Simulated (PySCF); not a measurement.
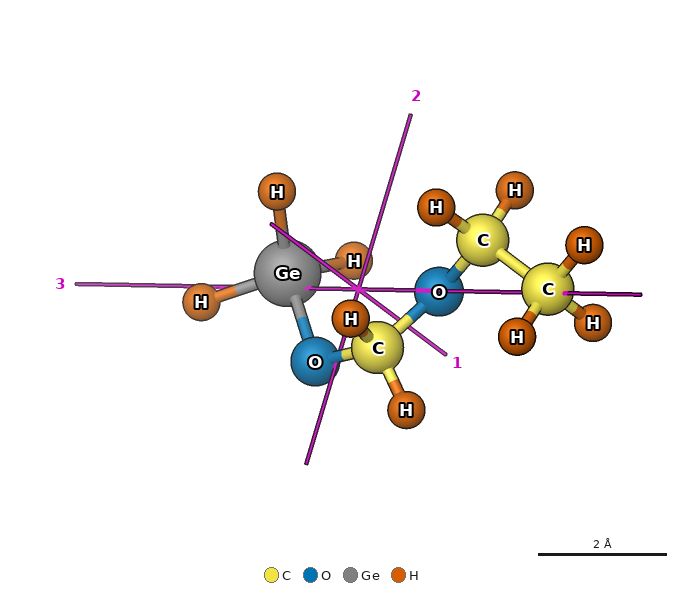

The three principal axes of inertia are drawn and numbered. Depth is shown by fading: the farther an atom, the more it takes the colour of the background. The geometry was computed by an optimisation with PBE0-D3(BJ)/def2-SVP. No frequency run is at hand to confirm it as a minimum. Masses are those of the most abundant isotopes; constants are for the rigid equilibrium geometry.

Q: Which line is the a axis (least moment of inertia), which b and which c?

A: a is line 3, b is line 2, c is line 1; the moments are 74.5, 525, 576 u Å².

Q: What kind of rotor is it, and what are its rotational constants in MHz?

A: An asymmetric top (C1): A = 6781, B = 962, C = 877 MHz. Ray's parameter κ is −0.97, close to the prolate limit.

Timing: the PBE0-D3(BJ)/def2-SVP geometry optimisation behind this (16 atoms in its input) took 1.8 min (wall time) on one thread (processor not recorded).
